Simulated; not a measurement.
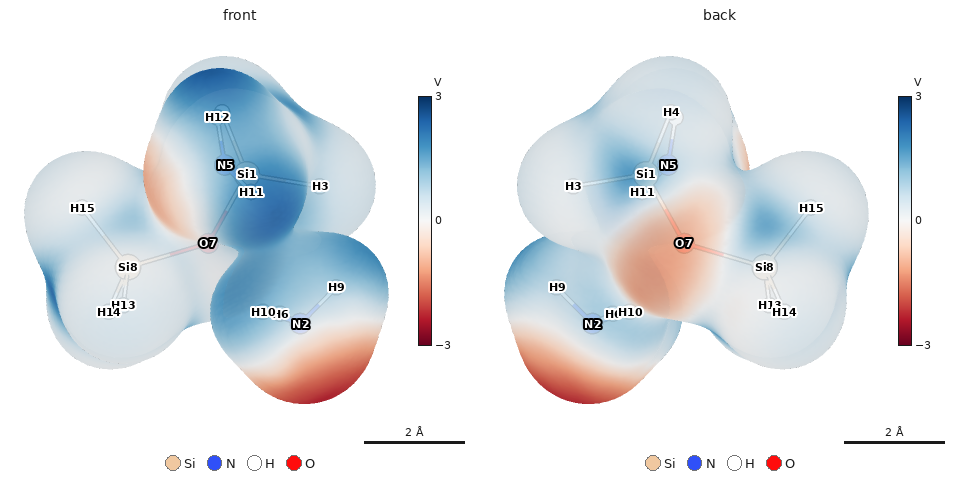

Figure 1: H₇NOSi₂···NH₃. The molecular electrostatic potential painted on the density surface at 0.004 e/bohr³, seen from the front and from behind; the colour scale runs from red (negative) to blue (positive).

Level of theory: RKS PBE-D4/cc-pVDZ.

```xyz
15

Si   -1.3237    0.3654   -0.4769
N     1.1813   -2.0679   -0.9353
H    -1.8746   -0.8204   -1.2262
H    -2.3936    1.3963   -0.2165
N    -0.0153    1.2365   -1.2525
H     0.4990   -1.9106   -0.1764
O    -0.7672   -0.3029    0.9902
Si    0.2495    0.4696    2.1266
H     0.6343   -1.9727   -1.8043
H     1.7915   -1.2370   -0.9052
H     0.6505    0.6986   -1.8164
H    -0.2544    2.1111   -1.7299
H     1.6980    0.3275    1.7244
H     0.0185   -0.2292    3.4404
H    -0.0938    1.9356    2.2578
```

### Which sites attract a positive test charge, and which a negative one?

A positive charge is drawn to the negative regions and a negative charge to the positive ones. The most negative region (about −2.2 V) lies over N2, the most positive (about +2.4 V) over H11 and H12. N2 is a likely acceptor of a hydrogen bond.

The PBE-D4/cc-pVDZ relaxation behind this (15 atoms in its input) took 89 s of wall time on 4 threads of Arm Neoverse N1, with a peak memory of 0.19 GiB. Launch command: `dft run input.yaml --threads 4 --pin off --max-ram 5120MiB --backend cpu --events-out ev --progress --plain --runs-dir out`. The host was shared with other jobs. The program was a development build.
